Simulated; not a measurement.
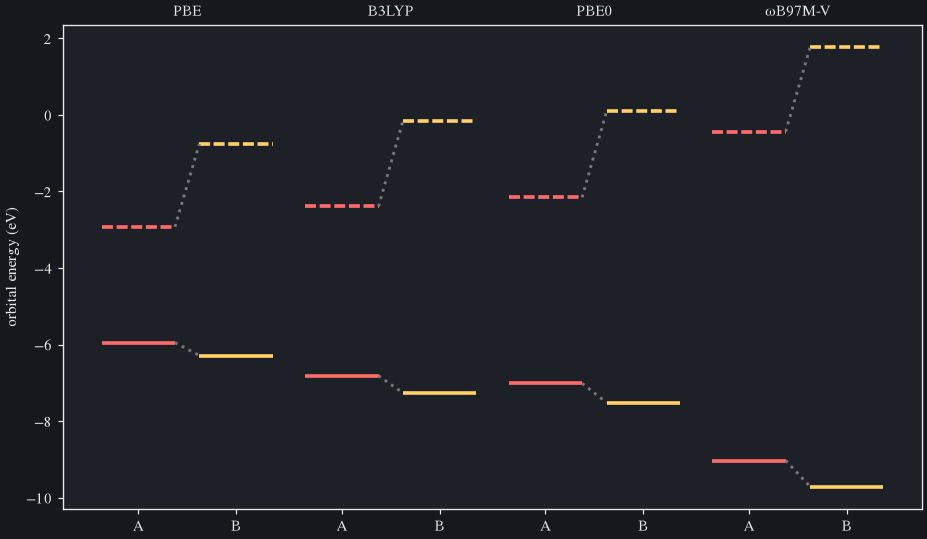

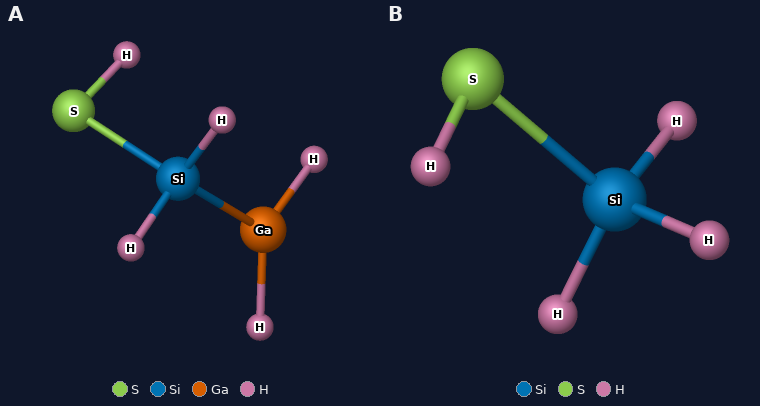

One change: A, GaSiH₅S (SMILES S[SiH2][GaH2]), becomes B, SiH₄S (SMILES [SiH3]S). GaH₂ on Si is replaced by H. HOMO (solid) and LUMO (dashed) computed in def2-TZVPP at PBE0-D4/def2-TZVP geometries, both minima by their frequencies, gas phase. Empty levels above zero depend strongly on the basis.

### What does the change do to HOMO and LUMO?

PBE: the HOMO falls by 0.34 eV, the LUMO rises by 2.17 eV, and the separation goes from 3.02 to 5.53 eV. B3LYP: the HOMO falls by 0.45 eV, the LUMO rises by 2.24 eV, and the separation goes from 4.42 to 7.11 eV. PBE0: the HOMO falls by 0.50 eV, the LUMO rises by 2.24 eV, and the separation goes from 4.86 to 7.60 eV. ωB97M-V: the HOMO falls by 0.68 eV, the LUMO rises by 2.20 eV, and the separation goes from 8.59 to 11.47 eV.

### Do the functionals agree on the effect?

They agree on the direction for both levels; the HOMO shift lies between −0.68 and −0.34 eV and the LUMO shift between 2.17 and 2.24 eV, while the separations themselves differ by up to 5.9 eV between functionals.
